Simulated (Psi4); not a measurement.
# MgCl2 (SMILES [Cl][Mg][Cl]) at OMP2/cc-pVTZ (density fitting for correlation)

Aim: the vertical singlet–triplet gap of MgCl2 at OMP2/cc-pVTZ (density fitting for correlation), from 2 runs. 

Program for the calculation: Psi4 1.11.

## Step 1: The molecule

The species is MgCl2 (3 atoms), meant as a singlet with charge 0. SMILES: `[Cl][Mg][Cl]`. The shape is that of a PBE0-D4/def2-TZVP optimisation.

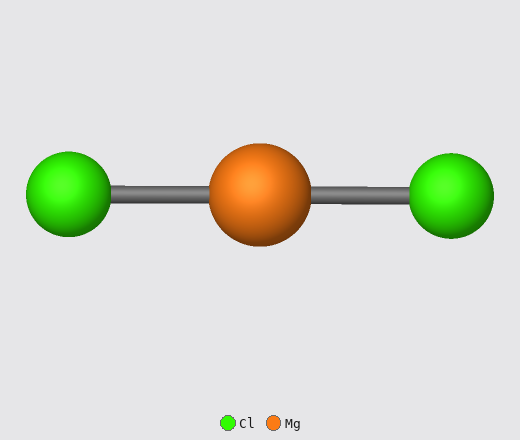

The structure, seen from a chosen angle (chlorine green, magnesium orange).

## Step 2: The energy at OMP2/cc-pVTZ (density fitting for correlation)

File cl2mg.inp:

```
memory 1600 MB

molecule mol {
  0 1
  Cl     0.464200     2.042800     0.469200
  Mg    -0.005100    -0.021200    -0.004700
  Cl    -0.470100    -2.086400    -0.477600
  symmetry c1
}

set basis cc-pVTZ
set puream true
set e_convergence 1e-09
set d_convergence 1e-08
set scf_type pk
set num_frozen_docc 11

e_tot, wfn = energy('omp2', return_wfn=True)
```

Command:

```sh
psi4 -n 1 cl2mg.inp cl2mg.out
```

cl2mg.out, shortened:

```text
[...]
  Running in c1 symmetry.
[...]
  Nuclear repulsion =  134.789972260896889
[...]
  Multiplicity = 1
[...]
  Nalpha       = 23
  Nbeta        = 23
[...]
    Number of basis functions: 102
[...]
   @RHF iter   1: -1118.77415121312742   -7.06361e-01   3.01922e-03 ADIIS/DIIS
[...]
   @RHF iter   9: -1118.82506464495805   -2.97860e-11   6.06731e-09 DIIS
[...]
    Orbital Energies [Eh]
    ---------------------
    Doubly Occupied:
       1A   -104.802140     2A   -104.802140     3A    -49.094213
       4A    -10.528556     5A    -10.528554     6A     -7.994820
       7A     -7.994818     8A     -7.994214     9A     -7.994214
      10A     -7.994212    11A     -7.994212    12A     -3.834482
      13A     -2.355463    14A     -2.355463    15A     -2.354276
      16A     -1.052282    17A     -1.048115    18A     -0.506601
      19A     -0.479141    20A     -0.454392    21A     -0.454392
      22A     -0.449806    23A     -0.449806
[...]
  @RHF Final Energy: -1118.82506464495805
   => Energetics <=
    Nuclear Repulsion Energy =            134.7899722608968887
    One-Electron Energy =               -1820.1974481048528105
    Two-Electron Energy =                 566.5824111989978746
    Total Energy =                      -1118.8250646449582746
[...]
 Multipole Moments:
 ------------------------------------------------------------------------------------
     Multipole            Electronic (a.u.)      Nuclear  (a.u.)        Total (a.u.)
 ------------------------------------------------------------------------------------
 L = 1.  Multiply by 2.5417464519 to convert [e a0] to [Debye]
 Dipole X            :         -0.0036523           -0.0010543           -0.0047066
 Dipole Y            :          0.0010049            0.0002905            0.0012954
 Dipole Z            :         -0.0000000            0.0000000           -0.0000000
 Magnitude           :                                                    0.0048816
[...]
	Warning: cc_lambda option is changed to TRUE
	For this residual convergence, default PCG convergence is:     1.00e-07
[...]
	DF-MP2 Total Energy (a.u.)         : -1119.25281923246030
[...]
	DF-MP2 Total Energy (a.u.)         : -1119.25595844889335
[...]
	DF-OMP2 Total Energy (a.u.)        : -1119.25595844889085
[...]
```

Wall time 52 s (1 thread of Intel Xeon Platinum 8488C (Sapphire Rapids), shared host); peak memory 0.78 GiB.

## Step 3: The triplet at the same level

File cl2mg.xyz:

```xyz
3
Cl2Mg
Cl     0.464200     2.042800     0.469200
Mg    -0.005100    -0.021200    -0.004700
Cl    -0.470100    -2.086400    -0.477600
```

File run_ase.py:

```python
import numpy as np
from ase.calculators.psi4 import Psi4
from ase.io import read

atoms = read('cl2mg.xyz')
calc = Psi4(atoms=atoms, method='omp2', basis='cc-pVTZ', memory='1600MB', num_threads=1, charge=0, multiplicity=3, label='calc', reference='uhf')
calc.psi4.set_options({'puream': True, 'e_convergence': 1e-09, 'd_convergence': 1e-08, 'scf_type': 'pk', 'num_frozen_docc': 11, 'maxiter': 100})
atoms.calc = calc

print(f'energy: {atoms.get_potential_energy():.6f} eV')
```

Command:

```sh
python run_ase.py
```

calc.dat, shortened:

```text
[...]
  Running in c1 symmetry.
[...]
  Nuclear repulsion =  134.789972260896889
[...]
  Multiplicity = 3
[...]
  Nalpha       = 24
  Nbeta        = 22
[...]
    Number of basis functions: 102
[...]
   @UHF iter   1: -1118.56100987632340   -4.93220e-01   1.84973e-03 ADIIS/DIIS
[...]
   @UHF iter  15: -1118.58180968162810   -3.54703e-11   6.91648e-09 DIIS
[...]
   @S^2 Observed:                2.032204071E+00
[...]
  @UHF Final Energy: -1118.58180968162810
   => Energetics <=
    Nuclear Repulsion Energy =            134.7899722608968887
    One-Electron Energy =               -1818.2119582471859758
    Two-Electron Energy =                 564.8401763046610995
    Total Energy =                      -1118.5818096816281013
  UHF NO Occupations:
  HONO-2 :   22  A 1.9872207
  HONO-1 :   23  A 1.0000000
[...]
 Multipole Moments:
 ------------------------------------------------------------------------------------
     Multipole            Electronic (a.u.)      Nuclear  (a.u.)        Total (a.u.)
 ------------------------------------------------------------------------------------
 L = 1.  Multiply by 2.5417464519 to convert [e a0] to [Debye]
 Dipole X            :          0.0132127           -0.0010279            0.0121849
 Dipole Y            :         -0.0037016            0.0002868           -0.0034148
 Dipole Z            :          0.0030704           -0.0002390            0.0028314
 Magnitude           :                                                    0.0129672
[...]
	Warning: cc_lambda option is changed to TRUE
	For this residual convergence, default PCG convergence is:     1.00e-07
[...]
	DF-SCS-MP2 Total Energy (a.u.)     : -1119.00439423382409
	DF-SOS-MP2 Total Energy (a.u.)     : -1118.99929304545617
[...]
	DF-SCS-OMP2 Total Energy (a.u.)    : -1119.01098582143436
	DF-SOS-OMP2 Total Energy (a.u.)    : -1118.97244291995639
	DF-SCS(N)-OMP2 Total Energy (a.u.) : -1118.77872663203652
[...]
	DF-OMP2 Total Energy (a.u.)        : -1119.02186782323929
[...]
```

The script printed:

```text
energy: -30450.136015 eV
```

It took 2.3 min on 1 thread of Intel Xeon Platinum 8488C (Sapphire Rapids), shared host; peak memory 0.81 GiB.

## Step 4: Results

At OMP2/cc-pVTZ (density fitting for correlation), 11 core orbitals frozen:

| quantity | value |
| --- | --- |
| singlet: total energy | -1119.25596 Eh |
| singlet: HOMO energy (Hartree–Fock orbitals) | -12.24 eV |
| singlet: LUMO energy (Hartree–Fock orbitals) | 0.53 eV |
| singlet: HOMO–LUMO gap (Hartree–Fock orbitals) | 12.77 eV |
| singlet: correlation energy (11 core orbitals frozen) | -430.9 mEh |
| triplet: total energy | -1119.02187 Eh |
| triplet: HOMO energy (Hartree–Fock orbitals) (highest over α and β) | -5.06 eV |
| triplet: correlation energy (11 core orbitals frozen) | -440.1 mEh |
| triplet: ⟨S²⟩ of the reference determinant | 2.032 |
| vertical energy of the triplet above the singlet | 6.370 eV |

In words: At this shape the triplet lies 6.37 eV (147 kcal/mol) above the singlet.
